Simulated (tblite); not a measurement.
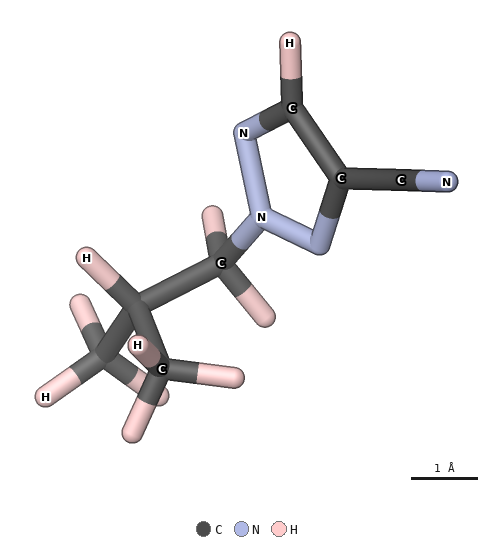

The starting structure (stick view, seen at a tilt). Bond lengths as drawn: C–C 1.39 to 1.53 Å, C–H 1.08 to 1.13 Å, C–N 1.15 to 1.46 Å and N–N 1.32 to 1.34 Å.

C7H10N4: geometry relaxation (part 1 of 4)

C7H10N4, SMILES CC(C)Cn1ncc(C#N)n1, computed with GFN2-xTB geometry optimisation, gas phase (tblite 0.8.0).

It belongs to a series of runs on one base structure; here: CH3 replaced by iBu.

The input:
```
{"job": {"kind": "relax", "xc": "GFN2-xTB", "basis": "xTB"}, "charge": 0, "multiplicity": 1}
C     -1.355000    -1.043500     0.717100
C     -1.416500     0.474500     0.556900
C     -2.789700     0.896800     0.141300
C     -0.484200     0.801500    -0.588500
N      0.877100     0.360300    -0.317700
N      1.755000     1.178300     0.272100
C      2.919500     0.505500     0.365300
C      2.750600    -0.759000    -0.183400
C      3.749000    -1.802900    -0.284500
N      4.533200    -2.638100    -0.345900
N      1.458000    -0.794300    -0.602300
H     -0.874100    -1.497700    -0.189100
H     -0.804400    -1.354000     1.645400
H     -2.402700    -1.410800     0.743500
H     -1.131500     1.007200     1.502700
H     -2.769400     2.024800     0.160000
H     -3.579200     0.589500     0.867900
H     -2.971600     0.472000    -0.870200
H     -0.437400     1.877000    -0.818200
H     -0.845100     0.203000    -1.436900
H      3.809500     0.926700     0.818800
```

The first line tells a small driver script what to run in tblite; the rest is the geometry in Å.

Hardware: 1 CPU thread, shared host.

Launch command:
```bash
OMP_NUM_THREADS=1 python <driver script> task.json out
```

Output:
```
step      E/eV     max force
  0    -862.81210    2.783
  1    -863.07780    1.760
  2    -863.14364    4.600
  3    -863.23043    1.870
  4    -863.28865    0.984
  5    -863.32613    0.377
  6    -863.35043    0.464
  7    -863.37087    0.446
  8    -863.38748    0.254
  9    -863.39679    0.167
 10    -863.40293    0.183
 11    -863.40890    0.187
 12    -863.41487    0.167
 13    -863.41961    0.129
 14    -863.42313    0.146
 15    -863.42606    0.130
 16    -863.42838    0.100
 17    -863.42970    0.060
 18    -863.43043    0.057
 19    -863.43111    0.063
 20    -863.43200    0.073
 21    -863.43299    0.071
 22    -863.43396    0.078
 23    -863.43503    0.076
 24    -863.43636    0.083
 25    -863.43778    0.088
 26    -863.43899    0.081
 27    -863.44001    0.072
 28    -863.44117    0.082
 29    -863.44276    0.096
 30    -863.44474    0.097
 31    -863.44683    0.101
 32    -863.44885    0.092
 33    -863.45089    0.121
 34    -863.45317    0.116
 35    -863.45565    0.140
 36    -863.45819    0.150
 37    -863.46108    0.135
 38    -863.46344    0.309
 39    -863.46492    0.193
 40    -863.46908    0.134
 41    -863.47119    0.102
 42    -863.47447    0.104
 43    -863.47711    0.143
 44    -863.48138    0.206
 45    -863.48665    0.166
 46    -863.49130    0.105
 47    -863.49354    0.104
 48    -863.49539    0.102
 49    -863.49681    0.088
 50    -863.49744    0.152
 51    -863.49921    0.087
 52    -863.50082    0.080
 53    -863.50293    0.090
 54    -863.50429    0.077
 55    -863.50529    0.083
 56    -863.50631    0.087
 57    -863.50741    0.075
 58    -863.50837    0.076
 59    -863.50933    0.075
 60    -863.50998    0.065
 61    -863.51046    0.049
 62    -863.51087    0.052
 63    -863.51131    0.043
 64    -863.51175    0.056
 65    -863.51215    0.055
 66    -863.51259    0.055
 67    -863.51322    0.069
 68    -863.51416    0.067
 69    -863.51517    0.067
 70    -863.51584    0.068
 71    -863.51628    0.063
 72    -863.51667    0.055
 73    -863.51714    0.053
 74    -863.51771    0.073
 75    -863.51822    0.069
 76    -863.51861    0.044
 77    -863.51888    0.032
 78    -863.51909    0.037
 79    -863.51933    0.042
 80    -863.51965    0.037
 81    -863.52005    0.045
 82    -863.52044    0.053
 83    -863.52074    0.034
 84    -863.52095    0.029
 85    -863.52112    0.028
 86    -863.52123    0.021
 87    -863.52130    0.018
 88    -863.52135    0.019
 89    -863.52140    0.019
 90    -863.52147    0.021
 91    -863.52156    0.026
 92    -863.52166    0.026
 93    -863.52179    0.028
 94    -863.52196    0.035
 95    -863.52216    0.034
 96    -863.52234    0.026
 97    -863.52246    0.023
 98    -863.52255    0.022
 99    -863.52265    0.025
100    -863.52277    0.028
101    -863.52289    0.027
102    -863.52300    0.028
103    -863.52311    0.029
104    -863.52328    0.033
105    -863.52357    0.048
106    -863.52401    0.052
107    -863.52446    0.187
108    -863.52507    0.070
109    -863.52560    0.073
110    -863.52603    0.039
111    -863.52618    0.031
112    -863.52632    0.032
113    -863.52641    0.017
114    -863.52646    0.015
115    -863.52649    0.013
116    -863.52651    0.012
117    -863.52653    0.011
118    -863.52655    0.012
119    -863.52657    0.012
120    -863.52658    0.011
121    -863.52659    0.009
```

Trajectory as extended XYZ (Å, eV, eV/Å), 39 of the 122 frames kept, from step=0 to step=121:
```
21
Properties=species:S:1:pos:R:3:forces:R:3 step=0 energy=-862.81210
C    -1.3550   -1.0435    0.7171   -0.1370  -0.9160   0.2360
C    -1.4165    0.4745    0.5569    0.6400  -0.3400   1.0490
C    -2.7897    0.8968    0.1413   -0.8780   1.2210   0.0900
C    -0.4842    0.8015   -0.5885    1.1870  -0.2690  -0.3690
N     0.8771    0.3603   -0.3177    2.7140   0.0100   0.6170
N     1.7550    1.1783    0.2721    0.4500  -0.2470   0.0680
C     2.9195    0.5055    0.3653   -0.7070   1.2780   0.3790
C     2.7506   -0.7590   -0.1834   -0.7160  -0.4520  -0.4360
C     3.7490   -1.8029   -0.2845   -1.2140   0.6150  -0.0650
N     4.5332   -2.6381   -0.3459   -0.2340   0.4040   0.0440
N     1.4580   -0.7943   -0.6023   -0.6020  -0.7660  -0.4840
H    -0.8741   -1.4977   -0.1891   -0.3370   0.1650   1.0770
H    -0.8044   -1.3540    1.6454   -0.5790   0.1650  -1.0260
H    -2.4027   -1.4108    0.7435    0.8020  -0.1050   0.2780
H    -1.1315    1.0072    1.5027   -0.0370  -0.4410  -0.7240
H    -2.7694    2.0248    0.1600   -0.4530  -1.0640  -0.5260
H    -3.5792    0.5895    0.8679    0.6470   0.0760  -0.6920
H    -2.9716    0.4720   -0.8702   -0.3430   0.5910   0.7640
H    -0.4374    1.8770   -0.8182    0.0420  -0.3450   0.0340
H    -0.8451    0.2030   -1.4369    0.2390   0.4260  -0.1280
H     3.8095    0.9267    0.8188   -0.4850  -0.0060  -0.1860
21
Properties=species:S:1:pos:R:3:forces:R:3 step=3 energy=-863.23043
C    -1.3645   -1.0673    0.7274   -0.1700   0.5430  -0.1080
C    -1.3967    0.4521    0.5696    0.0950   0.1110  -0.4740
C    -2.7965    0.9280    0.1474    0.7600  -0.5440   0.0690
C    -0.4093    0.7791   -0.5849   -0.4110  -0.0610  -0.0120
N     0.9487    0.3571   -0.3123   -0.5610   0.1950  -0.1530
N     1.7768    1.1895    0.2838   -0.0730  -0.4110  -0.2330
C     2.9058    0.5227    0.3736    0.1390  -0.2550  -0.0200
C     2.7122   -0.7614   -0.1975    0.2940   0.0930   0.1720
C     3.6868   -1.7796   -0.2899    0.8390  -1.1140  -0.1280
N     4.5067   -2.5998   -0.3421   -1.2930   1.3480   0.0880
N     1.4482   -0.8229   -0.6181   -0.2200   0.6600   0.1020
H    -0.8880   -1.4965   -0.1353    0.1870  -0.3870  -0.1940
H    -0.8291   -1.3543    1.6029    0.2800  -0.3070   0.5610
H    -2.3715   -1.4265    0.7631   -0.4660  -0.4190   0.2440
H    -1.1251    0.9878    1.4788    0.2130  -0.1270   0.0800
H    -2.7988    1.9941    0.1273   -0.1860   0.6900  -0.2280
H    -3.5533    0.5917    0.8378   -0.1090  -0.1020   0.2160
H    -2.9957    0.5094   -0.8284   -0.3060   0.1070  -0.2350
H    -0.4298    1.8551   -0.8153    0.3070  -0.2750   0.1560
H    -0.8223    0.2275   -1.4452    0.5390   0.1740   0.0170
H     3.7866    0.9310    0.8117    0.1410   0.0810   0.0800
21
Properties=species:S:1:pos:R:3:forces:R:3 step=6 energy=-863.35043
C    -1.3730   -1.0621    0.7311    0.0360  -0.3330   0.0940
C    -1.3836    0.4520    0.5533   -0.1000  -0.0910   0.0910
C    -2.7709    0.9248    0.1489   -0.2920   0.2270  -0.1510
C    -0.4088    0.7738   -0.5840   -0.0610   0.0950  -0.0840
N     0.9408    0.3670   -0.3173    0.0710   0.0680   0.0970
N     1.7784    1.1812    0.2778   -0.0180   0.2020   0.0560
C     2.9111    0.5133    0.3755   -0.0640   0.1500   0.0440
C     2.7060   -0.7549   -0.1943   -0.2000   0.0210  -0.0370
C     3.6566   -1.7791   -0.2959   -0.3290   0.2010  -0.0190
N     4.4809   -2.5689   -0.3401    0.3150  -0.3390  -0.0370
N     1.4378   -0.8011   -0.6195   -0.0540  -0.0270  -0.0670
H    -0.8844   -1.5202   -0.1262   -0.0580  -0.1720   0.0600
H    -0.8254   -1.3694    1.6171   -0.0390   0.0000   0.0610
H    -2.3849   -1.4544    0.7857    0.0400  -0.0370   0.1340
H    -1.1070    0.9723    1.4738    0.1890  -0.0730  -0.0240
H    -2.8177    2.0128    0.1037    0.0190  -0.0530  -0.0370
H    -3.5434    0.5874    0.8404    0.2170   0.0270   0.0720
H    -3.0215    0.5270   -0.8307   -0.0590   0.0140  -0.0880
H    -0.4065    1.8377   -0.8043    0.1450   0.2220   0.0670
H    -0.7814    0.2406   -1.4555    0.2010  -0.0940  -0.2600
H     3.7879    0.9370    0.8146    0.0420  -0.0080   0.0280
21
Properties=species:S:1:pos:R:3:forces:R:3 step=10 energy=-863.40293
C    -1.3769   -1.0909    0.7439   -0.0060   0.1000  -0.0280
C    -1.3894    0.4352    0.5402    0.0630  -0.0210  -0.1620
C    -2.7786    0.9376    0.1338    0.0900  -0.1120   0.0420
C    -0.4087    0.7813   -0.5970    0.0460   0.0290  -0.0350
N     0.9373    0.3871   -0.3094   -0.0010   0.0260   0.0050
N     1.7773    1.2017    0.2832   -0.0060  -0.0170   0.0380
C     2.9042    0.5237    0.3809   -0.0100  -0.0360  -0.0180
C     2.6848   -0.7471   -0.1946    0.0500   0.0500   0.0210
C     3.6244   -1.7829   -0.3040    0.1230  -0.0070   0.0230
N     4.4673   -2.5596   -0.3431   -0.1250  -0.0030  -0.0350
N     1.4210   -0.7811   -0.6242    0.0340   0.0480   0.0830
H    -0.8936   -1.5675   -0.1065   -0.0700  -0.1040   0.0510
H    -0.8283   -1.3798    1.6370   -0.0100   0.0640  -0.0040
H    -2.3873   -1.4819    0.8243    0.0130   0.0070   0.0490
H    -1.0699    0.9461    1.4589   -0.0640  -0.0700  -0.1570
H    -2.8262    2.0239    0.0822    0.1040  -0.0560   0.0510
H    -3.5114    0.5916    0.8556   -0.0720   0.0670   0.0460
H    -3.0498    0.5423   -0.8431   -0.0010  -0.0340   0.0230
H    -0.3750    1.8566   -0.7849   -0.1320   0.0100   0.0250
H    -0.7202    0.2440   -1.4977    0.0230   0.1080  -0.0070
H     3.7900    0.9368    0.8189   -0.0490  -0.0490  -0.0120
21
Properties=species:S:1:pos:R:3:forces:R:3 step=13 energy=-863.41961
C    -1.3772   -1.0942    0.7445   -0.0090  -0.0720  -0.0190
C    -1.3881    0.4232    0.5151    0.0480  -0.0040   0.0210
C    -2.7776    0.9278    0.1315    0.0190   0.0310   0.0080
C    -0.4046    0.7912   -0.6101   -0.0230  -0.0310   0.0270
N     0.9367    0.3988   -0.3031    0.0240  -0.0280  -0.0410
N     1.7749    1.2111    0.2928    0.0300  -0.0400  -0.0170
C     2.8992    0.5286    0.3822    0.0900  -0.0060   0.0630
C     2.6867   -0.7404   -0.1920   -0.0300   0.0210   0.0240
C     3.6290   -1.7784   -0.3022   -0.0560   0.0570   0.0040
N     4.4549   -2.5721   -0.3515   -0.0890   0.0190  -0.0210
N     1.4191   -0.7703   -0.6148    0.0210  -0.0410  -0.0410
H    -0.9095   -1.6023   -0.0936    0.0150  -0.0630  -0.0320
H    -0.8309   -1.3691    1.6436    0.0480   0.0770  -0.0230
H    -2.3845   -1.4851    0.8451   -0.0780   0.0360   0.0290
H    -1.0658    0.9282    1.4299   -0.0190   0.0510   0.0100
H    -2.8067    2.0157    0.0867    0.0660  -0.0490  -0.0160
H    -3.5085    0.6053    0.8695    0.0040  -0.0040  -0.0540
H    -3.0572    0.5381   -0.8456   -0.0690  -0.0270   0.0680
H    -0.3871    1.8732   -0.7746   -0.0770  -0.1030  -0.0080
H    -0.6975    0.2594   -1.5188    0.0040   0.1130  -0.0480
H     3.7859    0.9283    0.8199    0.0800   0.0630   0.0650
21
Properties=species:S:1:pos:R:3:forces:R:3 step=16 energy=-863.42838
C    -1.3798   -1.1040    0.7431    0.0020  -0.0290   0.0120
C    -1.3833    0.4123    0.5023   -0.0660  -0.0400   0.0640
C    -2.7725    0.9235    0.1309   -0.0340  -0.0050  -0.0240
C    -0.4010    0.7909   -0.6151   -0.0120  -0.0280  -0.0110
N     0.9406    0.4037   -0.3047    0.0110   0.0130  -0.0140
N     1.7783    1.2128    0.2966    0.0120   0.0310  -0.0080
C     2.9043    0.5311    0.3906   -0.0460   0.0380   0.0240
C     2.6844   -0.7338   -0.1871    0.0390  -0.0030   0.0280
C     3.6209   -1.7700   -0.3015   -0.0270  -0.0430  -0.0080
N     4.4344   -2.5746   -0.3592    0.0290  -0.0660  -0.0220
N     1.4203   -0.7664   -0.6147    0.0340   0.0250  -0.0310
H    -0.9181   -1.6324   -0.0871   -0.0190   0.0010  -0.0210
H    -0.8265   -1.3552    1.6442    0.0470  -0.0050  -0.0160
H    -2.3910   -1.4844    0.8633    0.0030   0.0420   0.0020
H    -1.0634    0.9224    1.4141    0.0150   0.0320   0.0620
H    -2.7889    2.0086    0.0840    0.0430   0.0520  -0.0320
H    -3.5046    0.6124    0.8714    0.0240  -0.0180   0.0130
H    -3.0732    0.5342   -0.8381   -0.0340  -0.0440  -0.0140
H    -0.4015    1.8711   -0.7683    0.0010   0.0320   0.0070
H    -0.6805    0.2832   -1.5393   -0.0390  -0.0150  -0.0530
H     3.7923    0.9315    0.8288    0.0180   0.0290   0.0430
21
Properties=species:S:1:pos:R:3:forces:R:3 step=19 energy=-863.43111
C    -1.3796   -1.1079    0.7435    0.0050   0.0390   0.0090
C    -1.3860    0.4085    0.5043    0.0420   0.0320  -0.0350
C    -2.7742    0.9223    0.1291    0.0200  -0.0020   0.0050
C    -0.4034    0.7893   -0.6170    0.0120   0.0100  -0.0020
N     0.9418    0.4056   -0.3075    0.0130   0.0150  -0.0250
N     1.7787    1.2159    0.2963   -0.0090   0.0090  -0.0020
C     2.9046    0.5348    0.3960    0.0010  -0.0040   0.0060
C     2.6883   -0.7320   -0.1830    0.0110   0.0180   0.0040
C     3.6204   -1.7738   -0.3015    0.0050  -0.0260   0.0070
N     4.4306   -2.5821   -0.3638   -0.0320  -0.0120  -0.0170
N     1.4257   -0.7634   -0.6172    0.0250   0.0200  -0.0020
H    -0.9224   -1.6383   -0.0893   -0.0360   0.0270   0.0080
H    -0.8196   -1.3519    1.6424    0.0220  -0.0470  -0.0200
H    -2.3933   -1.4789    0.8671    0.0150  -0.0140   0.0270
H    -1.0638    0.9244    1.4158   -0.0200  -0.0340  -0.0150
H    -2.7785    2.0095    0.0812   -0.0100  -0.0270  -0.0450
H    -3.5031    0.6130    0.8733    0.0010   0.0160   0.0120
H    -3.0794    0.5271   -0.8373   -0.0090  -0.0030   0.0140
H    -0.4071    1.8719   -0.7663    0.0120  -0.0220   0.0160
H    -0.6830    0.2879   -1.5473   -0.0170  -0.0070   0.0380
H     3.7945    0.9351    0.8355   -0.0520   0.0110   0.0190
21
Properties=species:S:1:pos:R:3:forces:R:3 step=22 energy=-863.43396
C    -1.3790   -1.1069    0.7461    0.0090  -0.0330  -0.0110
C    -1.3832    0.4068    0.5008    0.0080  -0.0050   0.0050
C    -2.7726    0.9201    0.1270    0.0110  -0.0040  -0.0040
C    -0.4012    0.7884   -0.6203   -0.0030   0.0270   0.0100
N     0.9471    0.4118   -0.3156   -0.0070  -0.0180  -0.0060
N     1.7786    1.2223    0.2959    0.0030  -0.0350  -0.0060
C     2.9030    0.5398    0.4039    0.0200  -0.0110  -0.0050
C     2.6947   -0.7272   -0.1774   -0.0340   0.0000  -0.0220
C     3.6159   -1.7807   -0.3005    0.0180   0.0730   0.0200
N     4.4198   -2.5944   -0.3731   -0.0520  -0.0120  -0.0080
N     1.4354   -0.7555   -0.6218   -0.0330  -0.0340  -0.0190
H    -0.9357   -1.6421   -0.0892   -0.0080   0.0090  -0.0550
H    -0.8073   -1.3579    1.6359    0.0080  -0.0070  -0.0070
H    -2.3919   -1.4760    0.8798    0.0020  -0.0060   0.0500
H    -1.0657    0.9195    1.4148    0.0050   0.0090  -0.0130
H    -2.7696    2.0068    0.0664   -0.0370  -0.0340  -0.0210
H    -3.4984    0.6175    0.8781    0.0240   0.0520   0.0040
H    -3.0903    0.5190   -0.8333    0.0290  -0.0140   0.0140
H    -0.4095    1.8708   -0.7603    0.0160   0.0270  -0.0200
H    -0.6864    0.2923   -1.5518    0.0120  -0.0140   0.0430
H     3.7870    0.9425    0.8486    0.0100   0.0300   0.0510
```

Run time: the GFN2-xTB geometry optimisation behind this (21 atoms in its input) took 0.99 s of wall time on one thread of Arm Neoverse V1, with a peak memory of 0.18 GiB. The machine was shared with other jobs.
